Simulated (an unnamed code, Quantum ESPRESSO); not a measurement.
# Sr(100), 5 layers against a metal electrode, part 5 of 6

How does the Fermi level of Sr(100), 5 layers move as charge is added against a counter-electrode?

Quantum ESPRESSO 7.5; plane-wave DFT, LDA, GBRV ultrasoft pseudopotentials; geometry by the unnamed code with PAW datasets.

So far. Step 8 (SCF with pw.x: charge 0.1109 e): The electrode's potential over the Fermi level goes from 4.673 to 6.885 eV, the far face's from 2.650 to 2.649 eV. Step 8 (SCF with pw.x: charge 0.1109 e): Gauss's law asks for a slope of 180.95 q/A = 1.086 eV/Å in the gap; the run gives 1.085.

### 10. Ground state: constant Fermi level -3.0 eV

GC-SCF turns the question round: the Fermi level is set (gcscf_mu, against the electrode) and the charge is found.

mu0.in

```
&control
  prefix = 'mu0'
  outdir = './out'
  pseudo_dir = './pseudo'
  calculation = 'scf'
  tprnfor = .true.
/
&system
  ibrav = 0
  nat = 5
  ntyp = 1
  ecutwfc = 40
  ecutrho = 200
  occupations = 'smearing'
  smearing = 'mv'
  degauss = 0.02
  assume_isolated = 'esm'
  esm_bc = 'bc3'
  lgcscf = .true.
  gcscf_mu = -3.0
  gcscf_conv_thr = 0.001
/
&electrons
  conv_thr = 1e-09
  mixing_beta = 0.2
  electron_maxstep = 160
  mixing_mode = 'TF'
  diagonalization = 'rmm-davidson'
  diago_rmm_conv = .false.
  diago_full_acc = .true.
/
ATOMIC_SPECIES
  Sr  87.6200  sr_lda_v1.uspp.F.UPF
CELL_PARAMETERS angstrom
  4.29920922960000 0.00000000000000 0.00000000000000
  0.00000000000000 4.29920922960000 0.00000000000000
  0.00000000000000 0.00000000000000 27.16000000000000
ATOMIC_POSITIONS crystal
  Sr  0.000000000000 0.000000000000 -0.165647098855
  Sr  0.500000000000 0.500000000000 -0.053717791055
  Sr  0.000000000000 0.000000000000 0.058211516745
  Sr  0.500000000000 0.500000000000 0.168108804200
  Sr  0.000000000000 0.000000000000 0.276103652610
K_POINTS automatic
  6 6 1 0 0 0
```

Launch:

```bash
> OMP_NUM_THREADS=1 mpirun -n 4 pw.x -nk 2 -in mu0.in > mu0.out
```

The log of the run:

```text
[banner, memory and clock lines left out]
Program PWSCF v.7.5 starts
[citation notice left out]

[...]
Message from routine iosys:
[...]
Message from routine setup:
[...]
bravais-lattice index     =            0
     lattice parameter (alat)  =       8.1243  a.u.
     unit-cell volume          =    3387.6890 (a.u.)^3
     number of atoms/cell      =            5
     number of atomic types    =            1
     number of electrons       =        50.00
     number of Kohn-Sham states=           30
     kinetic-energy cutoff     =      40.0000  Ry
     charge density cutoff     =     200.0000  Ry
     scf convergence threshold =      1.0E-09
     mixing beta               =       0.2000
     number of iterations used =            8  TF        mixing
     Exchange-correlation= SLA  PZ   NOGX NOGC
                           (   1   1   0   0   0   0   0)

     Effective Screening Medium Method
     Boundary Conditions: Vacuum-Slab-Metal
     total charge in unit cell        =   0.0000
     grid points for fit at edges     =        4

     >>>>> Grand-Canonical SCF is activated <<<<<
     Initial Total Charge  =     0.000000 e
     Target Fermi Energy   =    -3.000000 eV
     Thr. of Fermi Energy  =     0.001000 eV
     Wave-shift of Kerker  =     0.400000 bohr^-1
     Wave-shift of Hartree =     1.500000 bohr^-1
     Mixing Rate of Fermi  =     0.050000

[...]
PseudoPot. # 1 for Sr read from file:
     ./pseudo/sr_lda_v1.uspp.F.UPF
     Pseudo is Ultrasoft + core correction, Zval = 10.0
     Generated by new atomic code, or converted to UPF format
     Using radial grid of  883 points,  6 beta functions with:
                l(1) =   0
                l(2) =   0
                l(3) =   1
                l(4) =   1
                l(5) =   2
                l(6) =   2
     Q(r) pseudized with  6 coefficients,  rinner =    1.400   1.400   1.400
                                                       1.400   1.400

     atomic species   valence    mass     pseudopotential
     Sr               10.00    87.62000     Sr( 1.00)

      8 Sym. Ops. (no inversion) found

[...]
number of k points=    10  Marzari-Vanderbilt smearing, width (Ry)=  0.0200
[...]
Dense  grid:   161879 G-vectors     FFT dimensions: (  40,  40, 240)

     Smooth grid:   115947 G-vectors     FFT dimensions: (  36,  36, 216)

     Check: negative core charge=   -0.000001

     Initial potential from superposition of free atoms

     starting charge      49.8648, renormalised to      50.0000

     negative rho (up, down):  3.084E-01 0.000E+00
     Starting wfcs are   65 randomized atomic wfcs

     Self-consistent Calculation

     iteration #  1     ecut=    40.00 Ry     beta= 0.20
     Davidson diagonalization with overlap
     ethr =  1.00E-05,  avg # of iterations = 29.2

     negative rho (up, down):  3.090E-01 0.000E+00

     total energy              =    -350.98794644 Ry
     estimated scf accuracy    <       0.04037520 Ry

     total charge of GC-SCF    =      -0.00939278 e
     the Fermi energy          =      -4.04612879 eV
                        (error :       1.04612879 eV)

     iteration #  2     ecut=    40.00 Ry     beta= 0.20
[...]
negative rho (up, down):  3.097E-01 0.000E+00

[...]
total energy              =    -350.96466158 Ry
     estimated scf accuracy    <       0.02842638 Ry

     total charge of GC-SCF    =      -0.00809786 e
     the Fermi energy          =      -2.88082898 eV
                        (error :       0.11917102 eV)

     iteration #  3     ecut=    40.00 Ry     beta= 0.20
     RMM-DIIS diagonalization
     c_bands:  2 eigenvalues not converged
     c_bands:  2 eigenvalues not converged
     c_bands:  1 eigenvalues not converged
[...]
negative rho (up, down):  3.104E-01 0.000E+00

[...]
total energy              =    -350.95043913 Ry
     estimated scf accuracy    <       0.02987612 Ry

     total charge of GC-SCF    =      -0.00978888 e
     the Fermi energy          =      -3.45435801 eV
                        (error :       0.45435801 eV)

     iteration #  4     ecut=    40.00 Ry     beta= 0.20
     RMM-DIIS diagonalization
[...]
negative rho (up, down):  3.147E-01 0.000E+00

[...]
total energy              =    -350.95385948 Ry
     estimated scf accuracy    <       0.01384047 Ry

     total charge of GC-SCF    =      -0.00277716 e
     the Fermi energy          =      -2.71852032 eV
                        (error :       0.28147968 eV)

     iteration #  5     ecut=    40.00 Ry     beta= 0.20
[...]
negative rho (up, down):  3.170E-01 0.000E+00

[...]
total energy              =    -350.95756626 Ry
     estimated scf accuracy    <       0.00370344 Ry

     total charge of GC-SCF    =      -0.00180989 e
     the Fermi energy          =      -3.10702503 eV
                        (error :       0.10702503 eV)

     iteration #  6     ecut=    40.00 Ry     beta= 0.20
     RMM-DIIS diagonalization
[...]
negative rho (up, down):  3.201E-01 0.000E+00

[...]
total energy              =    -350.96599412 Ry
     estimated scf accuracy    <       0.00146349 Ry

     total charge of GC-SCF    =       0.00192983 e
     the Fermi energy          =      -2.76521337 eV
                        (error :       0.23478663 eV)

[...]
iteration # 24     ecut=    40.00 Ry     beta= 0.20
     RMM-DIIS diagonalization
[...]
negative rho (up, down):  3.206E-01 0.000E+00

[...]
total energy              =    -350.96274205 Ry
     estimated scf accuracy    <          6.9E-09 Ry

     total charge of GC-SCF    =       0.01020118 e
     the Fermi energy          =      -2.99994223 eV
                        (error :       0.00005777 eV)

     iteration # 25     ecut=    40.00 Ry     beta= 0.20
[...]
c_bands:  1 eigenvalues not converged
[...]
negative rho (up, down):  3.206E-01 0.000E+00

[...]
total energy              =    -350.96277108 Ry
     estimated scf accuracy    <          3.4E-09 Ry

     total charge of GC-SCF    =       0.01020436 e
     the Fermi energy          =      -2.99990169 eV
                        (error :       0.00009831 eV)

     iteration # 26     ecut=    40.00 Ry     beta= 0.20
     RMM-DIIS diagonalization
     c_bands:  1 eigenvalues not converged
[...]
negative rho (up, down):  3.206E-01 0.000E+00

[...]
total energy              =    -350.96288358 Ry
     estimated scf accuracy    <          1.7E-09 Ry

     total charge of GC-SCF    =       0.01015837 e
     the Fermi energy          =      -2.99981498 eV
                        (error :       0.00018502 eV)

     iteration # 27     ecut=    40.00 Ry     beta= 0.20
     RMM-DIIS diagonalization
     c_bands:  1 eigenvalues not converged
[...]
negative rho (up, down):  3.206E-01 0.000E+00

[...]
End of self-consistent calculation

          k = 0.0000 0.0000 0.0000 ( 14483 PWs)   bands (ev):

   -40.0975 -40.0546 -39.5617 -39.5236 -39.4559 -22.1321 -22.0946 -22.0184
   -22.0184 -21.9787 -21.9787 -21.6181 -21.5277 -21.5277 -21.5220 -21.4734
   -21.4734 -21.4564 -21.4111 -21.4111  -6.5247  -6.1218  -5.4651  -4.6365
    -3.9265  -2.6695  -2.5698  -2.4970  -2.4898  -2.1026

          k = 0.0000 0.1667 0.0000 ( 14475 PWs)   bands (ev):

   -40.0964 -40.0535 -39.5604 -39.5227 -39.4549 -22.1296 -22.0920 -22.0430
   -22.0163 -22.0036 -21.9765 -21.6127 -21.5649 -21.5236 -21.5108 -21.4995
   -21.4726 -21.4549 -21.4327 -21.4101  -6.2383  -5.8495  -5.2115  -4.3976
    -3.6818  -2.6784  -2.5112  -2.4650  -2.4013  -2.1544

[...]
the Fermi energy is    -2.9997 ev

!    total energy              =    -350.96289608 Ry
     estimated scf accuracy    <          7.9E-10 Ry

!    total charge of GC-SCF    =       0.01027143 e
     smearing contrib. (-TS)   =      -0.00582210 Ry
     internal energy E=F+TS    =    -350.95707398 Ry

     The total energy is F=E-TS. E is the sum of the following terms:
     one-electron contribution =  -17355.02140674 Ry
     hartree contribution      =    8667.21547293 Ry
     xc contribution           =     -90.13629872 Ry
     ewald contribution        =    8426.98742337 Ry
     pot.stat. contrib. (-muN) =      -0.00226481 Ry

     convergence has been achieved in  27 iterations

     negative rho (up, down):  3.206E-01 0.000E+00

     Forces acting on atoms (cartesian axes, Ry/au):

     atom    1 type  1   force =     0.00000000    0.00000000    0.00897449
     atom    2 type  1   force =     0.00000000    0.00000000   -0.00210236
     atom    3 type  1   force =     0.00000000    0.00000000   -0.00105784
     atom    4 type  1   force =     0.00000000    0.00000000    0.00042861
     atom    5 type  1   force =     0.00000000    0.00000000   -0.00646697

     Total force =     0.011318     Total SCF correction =     0.000523

[...]
```

Numbers from this step:

| Item | Value |
| --- | --- |
| Fermi energy | -3.000 eV |
| charge found by GC-SCF | 0.01027 e |
| vacuum line at the lower end of the cell, over the Fermi level | 2.663 eV |
| slope of the potential above | 0.1017 eV/Å |
| vacuum line at the upper end of the cell, over the Fermi level | 3.000 eV |

The potential energy, planar mean oscillates, so the rows of the table below give means over windows of 2.95 Å about each position, cut where the curve ends. Its maxima inside the range that stand out by 2 % of the span (Å: eV): -2.9: 1.01, 0.1: 0.933, 3.1: 0.819, 6.0: 0.764. Its minima: -4.5: -12.5, -1.5: -12.1, 1.6: -12.1, 4.5: -12.0, 7.5: -12.4.

Electrostatic potential energy of an electron; zero at the Fermi level. Table of potential energy, planar mean by z; means over each step:

```tsv
z (Å)	potential energy, planar mean (eV)
-12.11	2.66
-9.16	2.65
-6.21	0.00870
-3.26	-3.70
-0.31	-3.67
2.64	-3.90
5.59	-4.03
8.54	-2.99
11.49	2.75
```

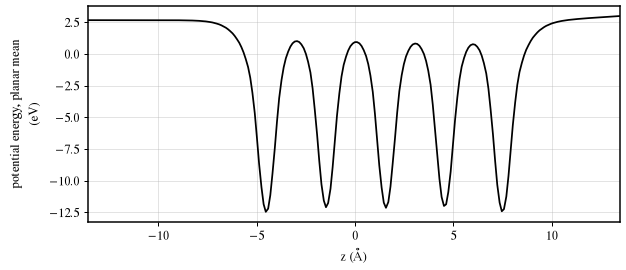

Potential energy, planar mean, plotted against z.

Gauss's law asks for a slope of 180.95 q/A = 0.101 eV/Å in the gap; the run gives 0.102.

### 11. Self-consistent run: constant Fermi level -3.5 eV

mu1.in is the input of step 10 with these lines changed:

```diff
@@ -1,3 +1,3 @@
 &control
-  prefix = 'mu0'
+  prefix = 'mu1'
   outdir = './out'
@@ -19,3 +19,3 @@
   lgcscf = .true.
-  gcscf_mu = -3.0
+  gcscf_mu = -3.5
   gcscf_conv_thr = 0.001
```

Launch:

```bash
> OMP_NUM_THREADS=1 mpirun -n 4 pw.x -nk 2 -in mu1.in > mu1.out
```

The log of the run:

```text
[banner, memory and clock lines left out]
Program PWSCF v.7.5 starts
[...]
Message from routine iosys:
[...]
Message from routine setup:
[...]
number of electrons       =        50.00
     number of Kohn-Sham states=           30
     kinetic-energy cutoff     =      40.0000  Ry
     charge density cutoff     =     200.0000  Ry
[...]
number of k points=    10  Marzari-Vanderbilt smearing, width (Ry)=  0.0200
[...]
Dense  grid:   161879 G-vectors     FFT dimensions: (  40,  40, 240)
[...]
negative rho (up, down):  3.084E-01 0.000E+00
     Starting wfcs are   65 randomized atomic wfcs
[...]
negative rho (up, down):  3.089E-01 0.000E+00
[...]
estimated scf accuracy    <       0.03932962 Ry
[...]
the Fermi energy          =      -4.07112879 eV
[...]
negative rho (up, down):  3.099E-01 0.000E+00
[...]
estimated scf accuracy    <       0.02671554 Ry
[...]
the Fermi energy          =      -3.29300089 eV
[...]
negative rho (up, down):  3.107E-01 0.000E+00
[...]
estimated scf accuracy    <       0.02153865 Ry
[...]
the Fermi energy          =      -3.60751492 eV
[...]
negative rho (up, down):  3.148E-01 0.000E+00
[...]
estimated scf accuracy    <       0.01456736 Ry
[...]
the Fermi energy          =      -2.98590706 eV
[...]
negative rho (up, down):  3.180E-01 0.000E+00
[...]
estimated scf accuracy    <       0.00209502 Ry
[...]
the Fermi energy          =      -3.42516963 eV
[...]
negative rho (up, down):  3.211E-01 0.000E+00
[...]
estimated scf accuracy    <       0.00128921 Ry
[...]
the Fermi energy          =      -3.41030959 eV
[...]
negative rho (up, down):  3.212E-01 0.000E+00
[...]
estimated scf accuracy    <       0.00040267 Ry
[...]
the Fermi energy          =      -3.47792858 eV
[...]
negative rho (up, down):  3.210E-01 0.000E+00
[...]
estimated scf accuracy    <       0.00009467 Ry
[...]
the Fermi energy          =      -3.48915921 eV
[...]
negative rho (up, down):  3.212E-01 0.000E+00
[...]
estimated scf accuracy    <       0.00002918 Ry
[...]
the Fermi energy          =      -3.45747263 eV
[...]
negative rho (up, down):  3.205E-01 0.000E+00
[...]
estimated scf accuracy    <       0.00001411 Ry
[...]
the Fermi energy          =      -3.46997017 eV
[...]
negative rho (up, down):  3.204E-01 0.000E+00
[...]
estimated scf accuracy    <       0.00000586 Ry
[...]
the Fermi energy          =      -3.46788010 eV
[...]
negative rho (up, down):  3.204E-01 0.000E+00
[...]
estimated scf accuracy    <       0.00000447 Ry
[...]
the Fermi energy          =      -3.47934081 eV
[...]
negative rho (up, down):  3.204E-01 0.000E+00
[...]
estimated scf accuracy    <       0.00000315 Ry
[...]
the Fermi energy          =      -3.47961188 eV
[...]
negative rho (up, down):  3.205E-01 0.000E+00
[...]
estimated scf accuracy    <       0.00000174 Ry
[...]
the Fermi energy          =      -3.48368326 eV
[...]
negative rho (up, down):  3.206E-01 0.000E+00
[...]
estimated scf accuracy    <       0.00000094 Ry
[...]
the Fermi energy          =      -3.48717787 eV
[...]
negative rho (up, down):  3.206E-01 0.000E+00
[...]
estimated scf accuracy    <       0.00000077 Ry
[...]
the Fermi energy          =      -3.49201668 eV
[...]
negative rho (up, down):  3.206E-01 0.000E+00
[...]
estimated scf accuracy    <       0.00000053 Ry
[...]
the Fermi energy          =      -3.49312654 eV
[...]
negative rho (up, down):  3.206E-01 0.000E+00
[...]
estimated scf accuracy    <       0.00000017 Ry
[...]
the Fermi energy          =      -3.49644748 eV
[...]
negative rho (up, down):  3.205E-01 0.000E+00
[...]
estimated scf accuracy    <       0.00000012 Ry
[...]
the Fermi energy          =      -3.49721281 eV
[...]
negative rho (up, down):  3.205E-01 0.000E+00
[...]
estimated scf accuracy    <       0.00000006 Ry
[...]
the Fermi energy          =      -3.49940117 eV
[...]
negative rho (up, down):  3.205E-01 0.000E+00
[...]
estimated scf accuracy    <       0.00000003 Ry
[...]
the Fermi energy          =      -3.49952542 eV
[...]
negative rho (up, down):  3.206E-01 0.000E+00
[...]
estimated scf accuracy    <       0.00000003 Ry
[...]
the Fermi energy          =      -3.50000349 eV
[...]
negative rho (up, down):  3.206E-01 0.000E+00
[...]
estimated scf accuracy    <       0.00000002 Ry
[...]
the Fermi energy          =      -3.50028086 eV
[...]
negative rho (up, down):  3.206E-01 0.000E+00
[...]
estimated scf accuracy    <          5.5E-09 Ry
[...]
the Fermi energy          =      -3.50011613 eV
[...]
negative rho (up, down):  3.206E-01 0.000E+00
[...]
estimated scf accuracy    <          3.6E-09 Ry
[...]
the Fermi energy          =      -3.50003743 eV
[...]
negative rho (up, down):  3.206E-01 0.000E+00
[...]
estimated scf accuracy    <          2.3E-09 Ry
[...]
the Fermi energy          =      -3.50004827 eV
[...]
negative rho (up, down):  3.206E-01 0.000E+00
[...]
estimated scf accuracy    <          2.4E-09 Ry
[...]
the Fermi energy          =      -3.50012156 eV
[...]
negative rho (up, down):  3.206E-01 0.000E+00
[...]
the Fermi energy is    -3.4999 ev
!    total energy              =    -350.96327505 Ry
     estimated scf accuracy    <          9.1E-10 Ry
!    total charge of GC-SCF    =       0.02415345 e
     smearing contrib. (-TS)   =      -0.00574610 Ry
     internal energy E=F+TS    =    -350.95752894 Ry
[...]
one-electron contribution =  -17353.14340312 Ry
     hartree contribution      =    8665.33741687 Ry
     xc contribution           =     -90.13275269 Ry
     ewald contribution        =    8426.98742337 Ry
[...]
convergence has been achieved in  28 iterations
     negative rho (up, down):  3.206E-01 0.000E+00
[...]
Total force =     0.011271     Total SCF correction =     0.000849
[...]
```

This step gave:

```
Fermi energy                                                   : -3.500 eV
charge found by GC-SCF                                         : 0.02415 e
vacuum line at the lower end of the cell, over the Fermi level : 2.640 eV
slope of the potential above                                   : 0.2371 eV/Å
vacuum line at the upper end of the cell, over the Fermi level : 3.500 eV
```

Gauss's law asks for a slope of 180.95 q/A = 0.236 eV/Å in the gap; the run gives 0.237.

(Part 5 of 6 ends here.)

[Logs are printed without paths, hosts, clocks, repeated set-up lines and the standing remarks that a program may print on its own settings, such as how far it seeks lower states.]

[Hosts, paths, dates, database ids (printed as entryN), source tags and the programs' standing remarks are cut or masked in the printed files.]

[Maps of the electrostatic potential energy from the unnamed code leave out the sawtooth potential of an applied field or a dipole correction, so their vacuum need not be flat; planar profiles and work functions include it.]
